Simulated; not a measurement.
# Gaps and decay in ZnCl2/SnS2 stacks, part 5 of 5

Aim: gap, minibands and decay constants of ZnCl2/SnS2 superlattices of several periods. The crystals are ZnCl2 1T layers and SnS2 1T layers, on a common net of side 3.68 Å (+2.2 % and +0.0 % against typed lattice constants near PBE's). Layer spacings come from each crystal relaxed along the normal on that net, and the joins take the mean spacing. The stacks are then relaxed. The first steps treat the bulk crystals alone.

PBE+D3(BJ) DFT, plane waves, PAW files (the session's first sound run).

So far, gap on path (eV): step 3 (the bulk crystal and its band edges, strain 0.0222, crystal ZnCl2 1T layers) 3.86; step 5 (the bulk crystal and its band edges, strain 0, crystal SnS2 1T layers) 1.19; step 7 (band edges of the superlattice, atomic layers of each crystal 12×6) 1.53; step 10 (band edges of the superlattice, atomic layers of each crystal 3×12) 1.34.

### 11. Minibands and complex bands along the stacking, atomic layers of each crystal 3×12

This step: PBE DFT, plane waves, PAW files; complex bands by layer matching along the plane's normal.

The whole cell is now the period, so open channels are minibands and Im kz is the decay through the stack.

input.yaml

```yaml
crystal:
  lattice:
    - [3.68, 0.0, 0.0]
    - [-1.84, 3.1869734859, 0.0]
    - [0.0, 0.0, 28.8694732242]
  atoms:
    - { symbol: Cl, position: [0.3333333333, 0.6666666667, 0.000134426] }
    - { symbol: Zn, position: [0.0, 0.0, 0.0458114948] }
    - { symbol: Cl, position: [0.6666666667, 0.3333333333, 0.0914885637] }
    - { symbol: S, position: [0.3333333333, 0.6666666667, 0.1953414062] }
    - { symbol: Sn, position: [0.0, 0.0, 0.246390825] }
    - { symbol: S, position: [0.6666666667, 0.3333333333, 0.2974565101] }
    - { symbol: S, position: [0.3333333333, 0.6666666667, 0.3945121533] }
    - { symbol: Sn, position: [0.0, 0.0, 0.4455434726] }
    - { symbol: S, position: [0.6666666667, 0.3333333333, 0.4965715493] }
    - { symbol: S, position: [0.3333333333, 0.6666666667, 0.5950514404] }
    - { symbol: Sn, position: [0.0, 0.0, 0.6460795171] }
    - { symbol: S, position: [0.6666666667, 0.3333333333, 0.6971108364] }
    - { symbol: S, position: [0.3333333333, 0.6666666667, 0.7941664796] }
    - { symbol: Sn, position: [0.0, 0.0, 0.8452321647] }
    - { symbol: S, position: [0.6666666667, 0.3333333333, 0.8962815835] }
kpoints:
  mp_grid: { grid: [8, 8, 2] }
scf:
  occupations: { method: fixed }
  max_iter: 120
hamiltonian:
  xc: pbe
output:
  eigenvalues: true
  transmission:
    leads: [[0, 0]]
    kpoints: [[0.0, 0.0], [-0.4635, 0.0]]
    e_range: [-1.5, 2.84]
    de: 0.06
```

The run is started by

```
$ dft run input.yaml --threads 4 --pin off --max-ram 8192MiB --backend cpu --events-out ev --progress --plain --runs-dir out
```

Numbers of over 12 decimals in the logs are rounded to 6 here.

The program printed:

```text
[...]
Crystal: 15 atoms, lattice volume = 338.583 Å³
Basis set: ecut = 420 eV, 6589 PW (Γ)
Bands: 80, of which v1, the nominal top of the filled ones, is band 65 counted from 1 (64 counted from 0)
Symmetry: 12 space group operations
[...]
k-points: 20 of 128
[...]
SCF iter   1: F=—  HF=-36798.896177 eV  |F-HF|=—  |Δ(HF+E_count)|=         —  Δρ=1.22e-3  dr2=1.75e-2  ethr=1.77e-3  ⟨swp⟩=4.5  Hψ=5492  notcnv=0  defer=233
[...]
SCF iter   9: F=-36798.892068 eV  HF=-36798.892068 eV  |F-HF|=6.60e-8  |Δ(HF+E_count)|=   1.33e-8  Δρ=3.92e-6  dr2=4.05e-8  ethr=7.69e-11  ⟨swp⟩=12.4  Hψ=7345  notcnv=0
SCF 1 converged in 9 iterations: F = -36798.892068 eV  dr2 = 4.05e-8
[...]
transmission: 36 of 72 steps passed
transmission: 72 of 72 steps passed
SCF converged after 9 iterations
Free energy (F): -36798.892068 eV
[...]
Internal energy: -36798.892068 eV  (E = F + TS)
E sigma→0 (E₀):  -36798.892068 eV
Fermi energy:    6.042830 eV
[...]
--- Band table (eV; the first three rows and the last of 20) ---
  k-point 0: bands = [... 61 lower, 5.7289, 5.7615, 5.7615, 6.0030, 7.8707, 8.2899, 8.5575, 8.9357, ... 11 higher]
  k-point 1: bands = [... 61 lower, 5.7285, 5.7617, 5.7617, 5.9373, 7.9375, 8.1631, 8.6729, 8.8765, ... 11 higher]
  k-point 2: bands = [... 61 lower, 5.7584, 5.8343, 5.8815, 6.0428, 8.6068, 8.6866, 8.8114, 8.8972, ... 11 higher]
  k-point 19: bands = [... 61 lower, 5.3511, 5.4827, 5.6231, 5.7338, 8.0624, 8.2733, 8.5818, 8.7858, ... 11 higher]
--- Transmission ---
  basis      : 109 plane waves across, 36 finite elements along
  points     : 2, as listed
[...]
channels       : 0.000000e0 a spin
[...]
slowest decay  : 0.1640 /Å at (0.0000, 0.0000)
```

Elapsed: 18 s, on 4 threads of Arm Neoverse V2, shared host; peak memory 1.1 GiB.

Numbers from this step:

| Quantity | Value |
| --- | --- |
| decay constant at the filling level, zone centre | 0.1640 Å⁻¹ |
| decay constant at the filling level, slowest listed point | 0.164 Å⁻¹ |

Lower lead, k parallel (0, 0); values up to 0.6243 1/Å, a degenerate pair printed once or twice; energies at which all values exceed this have no row. Table of Im kz of the slowest decaying states by energy, zero at the highest filled level on the SCF mesh:

```csv
energy (eV),decay 1 (Å⁻¹),decay 2 (Å⁻¹)
-1.500,0.0396,-
-1.020,0.0310,0.595
-0.480,0.0169,0.268
0.000,0.0560,0.509
0.480,0.153,-
1.020,0.169,-
1.500,0.137,-
1.980,0.0461,-
2.520,-,-
```

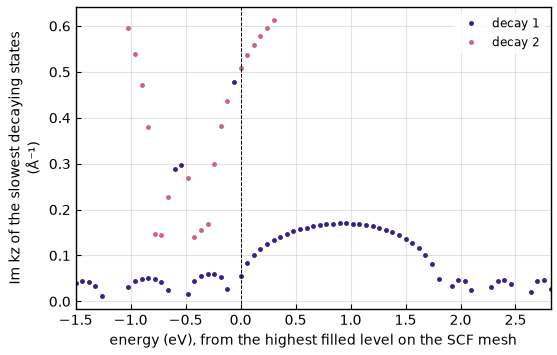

Im kz of the slowest decaying states, plotted against energy.

Lower lead, k parallel (-0.4635, 0); values up to 0.6243 1/Å, a degenerate pair printed once or twice; energies at which all values exceed this have no row. The Im kz of the slowest decaying states by energy, zero at the highest filled level on the SCF mesh:

```
energy (eV)  decay 1 (Å⁻¹)  decay 2 (Å⁻¹)  decay 3 (Å⁻¹)  decay 4 (Å⁻¹)
    -1.5000          0.143          0.198          0.276              -
    -1.2600          0.176          0.180          0.313              -
    -1.0200          0.135          0.137          0.293              -
    -0.7800         0.0394          0.122          0.217              -
    -0.4800          0.123          0.138          0.214              -
    -0.2400          0.207          0.219          0.242              -
     0.0000          0.240          0.256          0.337              -
     0.2400          0.257          0.263          0.399              -
     0.4800          0.261          0.264          0.440              -
     0.7200          0.249          0.265          0.470              -
     1.0200          0.214          0.254          0.497              -
     1.2600          0.146          0.229          0.512              -
     1.5000         0.0450          0.148          0.524              -
     1.7400          0.183          0.196          0.532              -
     1.9800          0.243          0.245          0.537              -
     2.2200          0.269          0.272          0.539              -
     2.5200          0.283          0.294          0.539              -
     2.7600          0.283          0.307          0.537          0.596
```

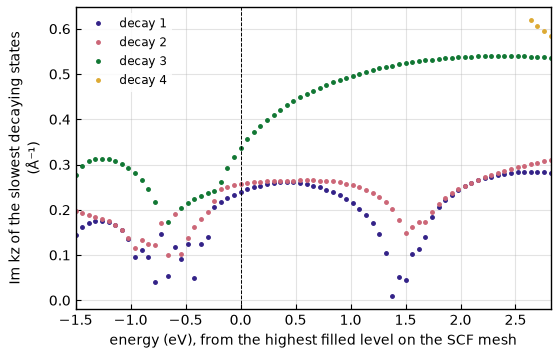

Im kz of the slowest decaying states, plotted against energy.

At the listed wavevectors the last open channel is at -0.06 eV and the next at +1.86 eV on the grid, wider than the gap, since narrow bands can fall between grid energies. At +0.66 eV, the grid energy nearest the filling level (the middle of the gap on the SCF mesh), the slowest state at the listed wavevectors decays with κ = 0.164 Å⁻¹, its amplitude falling by e over 6.1 Å.

### 12. Relaxing the interfaces, stack ZnCl2 6 / SnS2 6, atomic layers of each crystal 6×6

This step: PBE+D3(BJ) DFT, plane waves, PAW files.

System of this step: ZnCl2 (6) / SnS2 (6). The cell holds 12 atoms: 4 Cl, 2 Zn, 4 S and 2 Sn. Its edges and angles: a = 3.680 Å, b = 3.680 Å, c = 22.988 Å, α = 90.0°, β = 90.0°, γ = 120.0°. Regions: 0: ZnCl2, 6 atoms (4 Cl and 2 Zn); 1: SnS2, 6 atoms (4 S and 2 Sn). The structure's axis is c.

The stack is relaxed at a fixed cell, since the spacings at the joins were only estimated. The total length stays as laid.

input.yaml

```yaml
crystal:
  lattice:
    - [3.68, 0.0, 0.0]
    - [-1.84, 3.1869734859, 0.0]
    - [0.0, 0.0, 22.987808619]
  atoms:
    - { symbol: Cl, position: [0.3333333333, 0.6666666667, 0.0] }
    - { symbol: Zn, position: [0.0, 0.0, 0.0575328317] }
    - { symbol: Cl, position: [0.6666666667, 0.3333333333, 0.1150656633] }
    - { symbol: Cl, position: [0.3333333333, 0.6666666667, 0.2480466102] }
    - { symbol: Zn, position: [0.0, 0.0, 0.3055794419] }
    - { symbol: Cl, position: [0.6666666667, 0.3333333333, 0.3631122735] }
    - { symbol: S, position: [0.3333333333, 0.6666666667, 0.4914363231] }
    - { symbol: Sn, position: [0.0, 0.0, 0.5555794419] }
    - { symbol: S, position: [0.6666666667, 0.3333333333, 0.6197225607] }
    - { symbol: S, position: [0.3333333333, 0.6666666667, 0.7433897128] }
    - { symbol: Sn, position: [0.0, 0.0, 0.8075328317] }
    - { symbol: S, position: [0.6666666667, 0.3333333333, 0.8716759505] }
kpoints:
  mp_grid: { grid: [8, 8, 2] }
scf:
  occupations: { method: fixed }
  max_iter: 120
hamiltonian:
  xc: pbe
  dispersion: d3bj
output:
  eigenvalues: false
  forces: true
relax:
  f_tol: 0.02
  max_steps: 40
```

The program printed:

```text
[...]
Crystal: 12 atoms, lattice volume = 269.602 Å³
Basis set: ecut = 420 eV, 5297 PW (Γ), exchange–correlation on 50×50×320 points (8 copies of the dense FFT grid, shifted against one another)
Bands: 64, of which v1, the nominal top of the filled ones, is band 52 counted from 1 (51 counted from 0)
Symmetry: 12 space group operations
[...]
k-points: 20 of 128
[...]
- { symbol: Cl, position: [0.333333, 0.666667, 0.247167] }
    - { symbol: Zn, position: [0, 0, 0.304601] }
    - { symbol: Cl, position: [0.666667, 0.333333, 0.361978] }
    - { symbol: S, position: [0.333333, 0.666667, 0.492164] }
    - { symbol: Sn, position: [0, 0, 0.556218] }
    - { symbol: S, position: [0.666667, 0.333333, 0.620303] }
    - { symbol: S, position: [0.333333, 0.666667, 0.742809] }
    - { symbol: Sn, position: [0, 0, 0.806894] }
    - { symbol: S, position: [0.666667, 0.333333, 0.870948] }
[...]
[key lines of the parts left out:]
SCF converged after 9 iterations
Free energy (F): -26624.592559 eV
Fermi energy:    5.138725 eV
```

It took 11 s on 4 threads; peak memory 0.89 GiB; 42 s of CPU time.

Step by step:

| step | energy less that of the first step (eV) | largest force component (eV/Å) |
| --- | --- | --- |
| 1 | 0.0000 | 0.0354 |
| 2 | 0.0134 | 0.0629 |
| 3 | -0.0011 | 0.0107 |

Relaxation step 2 was tried and not accepted.

The run keeps the 12 symmetry operations that it works with, so distortions that break them were not tested.

The atoms that moved most (Å):

```csv
atom,dx,dy,dz,length
Cl1,0.000,0.000,0.026,0.026
Cl6,0.000,0.000,-0.026,0.026
Zn5,0.000,0.000,-0.022,0.022
Zn2,0.000,0.000,0.022,0.022
Cl3,0.000,0.000,0.020,0.020
Cl4,0.000,0.000,-0.020,0.020
S12,0.000,0.000,-0.017,0.017
S7,0.000,0.000,0.017,0.017
```

The largest force component on a free atom ends at 0.011 eV/Å.

### 13. Band edges of the superlattice, atomic layers of each crystal 6×6

This step: PBE DFT, plane waves, PAW files.

Another period, with its own band edges.

input.yaml

```yaml
crystal:
  lattice:
    - [3.68, 0.0, 0.0]
    - [-1.84, 3.1869734859, 0.0]
    - [0.0, 0.0, 22.987808619]
  atoms:
    - { symbol: Cl, position: [0.3333333333, 0.6666666667, 0.0011346066] }
    - { symbol: Zn, position: [0.0, 0.0, 0.0585110679] }
    - { symbol: Cl, position: [0.6666666667, 0.3333333333, 0.1159448941] }
    - { symbol: Cl, position: [0.3333333333, 0.6666666667, 0.2471673795] }
    - { symbol: Zn, position: [0.0, 0.0, 0.3046012056] }
    - { symbol: Cl, position: [0.6666666667, 0.3333333333, 0.3619776669] }
    - { symbol: S, position: [0.3333333333, 0.6666666667, 0.4921639357] }
    - { symbol: Sn, position: [0.0, 0.0, 0.5562181052] }
    - { symbol: S, position: [0.6666666667, 0.3333333333, 0.6203034427] }
    - { symbol: S, position: [0.3333333333, 0.6666666667, 0.7428088308] }
    - { symbol: Sn, position: [0.0, 0.0, 0.8068941683] }
    - { symbol: S, position: [0.6666666667, 0.3333333333, 0.8709483378] }
kpoints:
  mp_grid: { grid: [8, 8, 2] }
  band_path: { path: [VBM, CBM], npoints: 24 }
scf:
  occupations: { method: fixed }
  max_iter: 120
hamiltonian:
  xc: pbe
output:
  eigenvalues: true
  write_potential: true
  write_density: true
  volumetric_format: npy
```

The program printed:

```text
[...]
Crystal: 12 atoms, lattice volume = 269.602 Å³
Basis set: ecut = 420 eV, 5297 PW (Γ)
Bands: 64, of which v1, the nominal top of the filled ones, is band 52 counted from 1 (51 counted from 0)
Symmetry: 12 space group operations
[...]
k-points: 20 of 128
[...]
--- Band table (eV; the first three rows and the last of 20) ---
  k-point 0: bands = [... 48 lower, 4.8842, 4.9561, 4.9709, 4.9709, 7.2372, 7.8966, 8.1554, 8.6244, ... 8 higher]
  k-point 1: bands = [... 48 lower, 4.8842, 4.9149, 4.9709, 4.9709, 7.2823, 7.7854, 8.2558, 8.5936, ... 8 higher]
  k-point 2: bands = [... 48 lower, 4.4511, 4.9668, 5.0438, 5.0833, 7.8749, 8.0586, 8.5307, 8.8021, ... 8 higher]
  k-point 19: bands = [... 48 lower, 4.0783, 4.3127, 4.6735, 4.8368, 7.4345, 7.8835, 9.0827, 9.2455, ... 8 higher]
[key lines of the parts left out:]
SCF converged after 8 iterations
Free energy (F): -26621.299195 eV
Fermi energy:    5.138708 eV
```

Wall time 32 s (4 threads); peak memory 0.82 GiB; 2.1 min of CPU time.

The searched edges give 1.53 eV, as on the mesh.

### 14. Minibands and complex bands along the stacking, atomic layers of each crystal 6×6

This step: PBE DFT, plane waves, PAW files; complex bands by layer matching along the plane's normal.

The whole cell is now the period, so open channels are minibands and Im kz is the decay through the stack.

input.yaml, as its differences from that of step 13:

```diff
@@ -20,3 +20,2 @@
   mp_grid: { grid: [8, 8, 2] }
-  band_path: { path: [VBM, CBM], npoints: 24 }
 scf:
@@ -28,4 +27,6 @@
   eigenvalues: true
-  write_potential: true
-  write_density: true
-  volumetric_format: npy
+  transmission:
+    leads: [[0, 0]]
+    kpoints: [[0.0, 0.0], [-0.5, 0.0]]
+    e_range: [-1.5, 3.03]
+    de: 0.06
```

The program printed:

```text
[...]
Crystal: 12 atoms, lattice volume = 269.602 Å³
Basis set: ecut = 420 eV, 5297 PW (Γ)
Bands: 64, of which v1, the nominal top of the filled ones, is band 52 counted from 1 (51 counted from 0)
Symmetry: 12 space group operations
[...]
k-points: 20 of 128
[...]
k-point 2: bands = [... 48 lower, 4.4511, 4.9668, 5.0438, 5.0833, 7.8749, 8.0586, 8.5307, 8.8021, ... 8 higher]
  k-point 19: bands = [... 48 lower, 4.0783, 4.3127, 4.6735, 4.8368, 7.4345, 7.8835, 9.0827, 9.2455, ... 8 higher]
--- Transmission ---
  basis      : 109 plane waves across, 29 finite elements along
  points     : 2, as listed
[...]
channels       : 0.000000e0 a spin
[...]
slowest decay  : 0.2209 /Å at (0.0000, 0.0000)
[key lines of the parts left out:]
SCF converged after 8 iterations
Free energy (F): -26621.299195 eV
Fermi energy:    5.138708 eV
```

Wall time 13 s (4 threads); peak memory 0.82 GiB; 46 s of CPU time.

At the listed wavevectors the last open channel is at -0.72 eV and the next at +2.10 eV on the grid, wider than the gap, since narrow bands can fall between grid energies. At +0.78 eV, the grid energy nearest the filling level (the middle of the gap on the SCF mesh), the slowest state at the listed wavevectors decays with κ = 0.221 Å⁻¹, its amplitude falling by e over 4.5 Å.

### 15. The same cell, other settings

This step: PBE DFT, plane waves, PAW files; complex bands by layer matching along the plane's normal; changed: total_charge = 1.

This run repeats an earlier one, its twin (the minibands run), with one setting changed (total_charge; files written aside). It is meant to test what a charged cell does.

input.yaml, as its differences from that of step 14:

```diff
@@ -32 +32,2 @@
     de: 0.06
+total_charge: 1
```

The program printed:

```text
Error: inconsistent input (scf.occupations.method, magnetization): a σ = 0 step fill (method: fixed, or a smearing width below the step floor) cannot realise an odd electron count (103) without a locked total moment — the per-k integer fill puts the same N_el/2 bands in each spin channel; set magnetization.spin_polarized: true with magnetization.spin_locking.lock_magnetization: hard and an odd magnetization.initial_magnetization (the unpaired electron then fills one channel), or use a smearing method with a finite width, such as fermi_dirac
```

Wall time 0.05 s (4 threads); peak memory 0.084 GiB.

The program refused the input before any cycle.

The program's message: “Error: inconsistent input (scf.occupations.method, magnetization): a σ = 0 step fill (method: fixed, or a smearing width below the step floor) cannot realise an odd electron count (103) without a lock …”

### 16. Summary of results

| Item | Value |
| --- | --- |
| gap, 12+6 layers | 1.53 eV |
| gap, 3+12 layers | 1.34 eV |
| gap, 6+6 layers | 1.53 eV |
| least decay at +0.78 eV, listed points, 12+6 layers | 0.252 Å⁻¹ |
| least decay at +0.66 eV, listed points, 3+12 layers | 0.164 Å⁻¹ |
| least decay at +0.78 eV, listed points, 6+6 layers | 0.221 Å⁻¹ |

The gap is smallest for 3+12 layers and largest for 12+6, a spread of 0.20 eV (1.34 to 1.53 eV). Both layers differ between these two. Thickening the first crystal alone, from 6 to 12 planes, takes the gap from 1.53 to 1.53 eV. A semilocal functional narrows gaps.

[Logs are printed without paths, hosts, clocks, repeated set-up lines and the standing remarks that a program may print on its own settings, such as how far it seeks lower states.]

[Hosts, paths, dates, database ids (printed as entryN), source tags and the programs' standing remarks are cut or masked in the printed files.]
